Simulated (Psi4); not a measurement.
**C4H8O2 (1,4-dioxane): wB97X-V/6-31G(d) (spherical functions)**

Aim: the vertical ionisation energy of C4H8O2 (1,4-dioxane) at wB97X-V/6-31G* (spherical functions), from 2 runs. 

The calculation is run with Psi4 1.11.

## Step 1: The molecule

The species is C4H8O2 (14 atoms), meant as a singlet with charge 0. SMILES: `C1COCCO1`. The coordinates come from a PBE0-D4/def2-TZVP relaxation. This is one conformer, not always the lowest.

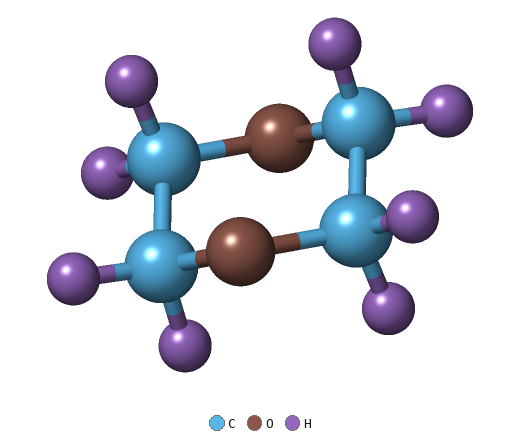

Viewed from a chosen angle; carbon blue, oxygen brown, hydrogen purple.

## Step 2: A single-point energy at wB97X-V/6-31G(d) (spherical functions)

File c4h8o2.py:

```python
import psi4

psi4.set_memory(2200000000)
psi4.set_num_threads(1)
psi4.set_output_file('output.dat', False)

geom = psi4.geometry("""
0 1
C
C 1 1.512171
O 2 1.410915 1 110.75711
C 3 1.41092 2 110.42539 1 56.93525
C 4 1.512171 3 110.75752 2 -56.93549
O 5 1.410915 4 110.75711 3 57.12763
H 1 1.100768 6 109.92133 5 -64.20091
H 1 1.092242 7 108.69399 6 116.88316
H 2 1.100776 3 109.9213 4 -64.20055
H 2 1.092239 9 108.69368 3 116.88358
H 4 1.092242 3 107.06637 2 -177.90246
H 4 1.100768 11 108.69399 3 118.69536
H 5 1.092232 6 107.06682 1 -177.9025
H 5 1.100771 13 108.69449 6 118.69577
symmetry c1
no_reorient
no_com
""")

psi4.set_options({
    'basis': '6-31G*',
    'reference': 'rks',
    'puream': True,
    'e_convergence': 1e-09,
    'd_convergence': 1e-08,
    'scf_type': 'pk',
    'dft_radial_points': 99,
    'dft_spherical_points': 590,
})

E, wfn = psi4.energy("WB97X-V", return_wfn=True)
print(f'total energy {E:.8f} hartree = {E * 27.211386:.5f} eV')
```

Command:

```sh
$ python c4h8o2.py
```

output.dat:

```text
[...]
  Running in c1 symmetry.
[...]
  Nuclear repulsion =  265.826267274428801
[...]
  Multiplicity = 1
[...]
  Nalpha       = 24
  Nbeta        = 24
[...]
    Number of basis functions: 100
[...]
   @RKS iter   1:  -307.43969241709988   -4.31170e-01   4.99657e-03 DIIS/ADIIS
[...]
   @RKS iter  10:  -307.56444816000578   -1.55751e-11   5.63177e-09 DIIS
[...]
    Orbital Energies [Eh]
    ---------------------
    Doubly Occupied:
       1A    -19.230272     2A    -19.230238     3A    -10.318808
       4A    -10.318775     5A    -10.318662     6A    -10.318636
       7A     -1.191381     8A     -1.149449     9A     -0.913432
      10A     -0.822959    11A     -0.788676    12A     -0.700012
      13A     -0.625497    14A     -0.589137    15A     -0.588441
      16A     -0.588363    17A     -0.558566    18A     -0.504663
      19A     -0.472273    20A     -0.469951    21A     -0.464263
      22A     -0.399518    23A     -0.384062    24A     -0.334204
[...]
  @RKS Final Energy:  -307.56444816000578
   => Energetics <=
    Nuclear Repulsion Energy =            265.8262672744288011
    One-Electron Energy =                -944.9155468535500404
    Two-Electron Energy =                 400.4091301622527226
    DFT Exchange-Correlation Energy =     -29.0685235052444888
    Empirical Dispersion Energy =           0.0000000000000000
    VV10 Nonlocal Energy =                  0.1842247621072287
    Total Energy =                       -307.5644481600057816
[...]
 Multipole Moments:
 ------------------------------------------------------------------------------------
     Multipole            Electronic (a.u.)      Nuclear  (a.u.)        Total (a.u.)
 ------------------------------------------------------------------------------------
 L = 1.  Multiply by 2.5417464519 to convert [e a0] to [Debye]
 Dipole X            :          0.0000029           -0.0000025            0.0000004
 Dipole Y            :         -0.0000122            0.0000108           -0.0000014
 Dipole Z            :         -0.0000146            0.0000141           -0.0000004
 Magnitude           :                                                    0.0000015
[...]
```

Standard output:

```text
total energy -307.56444816 hartree = -8369.25492 eV
```

It took 7.7 min on 1 thread of Intel Xeon Platinum 8259CL at 2.50GHz (Skylake/Cascade Lake), shared host; peak memory 1.2 GiB.

## Step 3: The doublet cation

File job.inp:

```
memory 2200 mb

molecule m {
  1 2
  C      0.075620     1.378970     0.084180
  C      1.271750     0.472860     0.270990
  O      0.873400    -0.783850     0.773660
  C     -0.075620    -1.378970    -0.084180
  C     -1.271750    -0.472860    -0.270990
  O     -0.873400     0.783850    -0.773660
  H     -0.382830     1.588760     1.062700
  H      0.372440     2.325260    -0.373450
  H      1.789570     0.344670    -0.691890
  H      1.973270     0.898690     0.991770
  H     -0.372440    -2.325260     0.373450
  H      0.382830    -1.588760    -1.062700
  H     -1.973260    -0.898690    -0.991770
  H     -1.789560    -0.344670     0.691890
  symmetry c1
  no_reorient
  no_com
}

set globals {
  reference            uks
  puream               true
  e_convergence        1e-09
  d_convergence        1e-08
  scf_type             pk
  dft_radial_points    99
  dft_spherical_points 590
  maxiter              100
}

E = energy("wb97x-v/6-31G*")
```

Command:

```sh
$ psi4 job.inp job.out -n 1
```

job.out:

```text
[...]
  Running in c1 symmetry.
[...]
  Nuclear repulsion =  265.826298846471218
[...]
  Multiplicity = 2
[...]
  Nalpha       = 24
  Nbeta        = 23
[...]
    Number of basis functions: 100
[...]
   @UKS iter   1:  -307.17118100412347   -1.62657e-01   3.17383e-03 ADIIS/DIIS
[...]
   @UKS iter  14:  -307.22976056285989   -7.38964e-12   5.73835e-09 DIIS
[...]
   @S^2 Observed:                7.556196579E-01
[...]
    Orbital Energies [Eh]
    ---------------------
    Alpha Occupied:
       1A    -19.527072     2A    -19.527038     3A    -10.557926
       4A    -10.557891     5A    -10.557779     6A    -10.557753
       7A     -1.464881     8A     -1.426854     9A     -1.157196
      10A     -1.072139    11A     -1.032126    12A     -0.935474
      13A     -0.871809    14A     -0.846284    15A     -0.824813
      16A     -0.817862    17A     -0.812217    18A     -0.752004
      19A     -0.738583    20A     -0.703033    21A     -0.692825
      22A     -0.657170    23A     -0.645702    24A     -0.611182
    Alpha Virtual:
      25A     -0.032359    26A      0.000157    27A      0.013832
[...]
  @UKS Final Energy:  -307.22976056285989
   => Energetics <=
    Nuclear Repulsion Energy =            265.8262988464712180
    One-Electron Energy =                -933.1262737860374727
    Two-Electron Energy =                 388.7457862957303405
    DFT Exchange-Correlation Energy =     -28.8573027501963573
    Empirical Dispersion Energy =           0.0000000000000000
    VV10 Nonlocal Energy =                  0.1817308311724028
    Total Energy =                       -307.2297605628598944
  UHF NO Occupations:
  HONO-2 :   22  A 1.9997340
  HONO-1 :   23  A 1.9979898
[...]
 Multipole Moments:
 ------------------------------------------------------------------------------------
     Multipole            Electronic (a.u.)      Nuclear  (a.u.)        Total (a.u.)
 ------------------------------------------------------------------------------------
 L = 1.  Multiply by 2.5417464519 to convert [e a0] to [Debye]
 Dipole X            :         -0.0000358            0.0000378            0.0000020
 Dipole Y            :         -0.0000015           -0.0000000           -0.0000015
 Dipole Z            :         -0.0000007           -0.0000000           -0.0000007
 Magnitude           :                                                    0.0000026
[...]
```

It took 11 min on 1 thread of Intel Xeon Platinum 8259CL at 2.50GHz (Skylake/Cascade Lake), shared host; peak memory 1.2 GiB.

## Step 4: Results

Level: wB97X-V/6-31G* (spherical functions).

| quantity | value |
| --- | --- |
| singlet C4H8O2: total energy | -307.56445 Eh |
| singlet C4H8O2: dipole moment | 0.00 D |
| singlet C4H8O2: HOMO energy | -9.09 eV |
| singlet C4H8O2: LUMO energy | 5.27 eV |
| singlet C4H8O2: HOMO–LUMO gap | 14.36 eV |
| doublet cation: total energy | -307.22976 Eh |
| doublet cation: HOMO energy (highest over α and β) | -16.25 eV |
| doublet cation: LUMO energy (lowest over α and β) | -9.13 eV |
| doublet cation: ⟨S²⟩ | 0.756 |
| vertical ionisation energy (to the doublet cation) | 9.107 eV |

In words: Removing an electron at fixed nuclei costs 9.11 eV (879 kJ/mol). The negative HOMO energy of the first species, 9.09 eV, lies 0.01 eV below that difference.
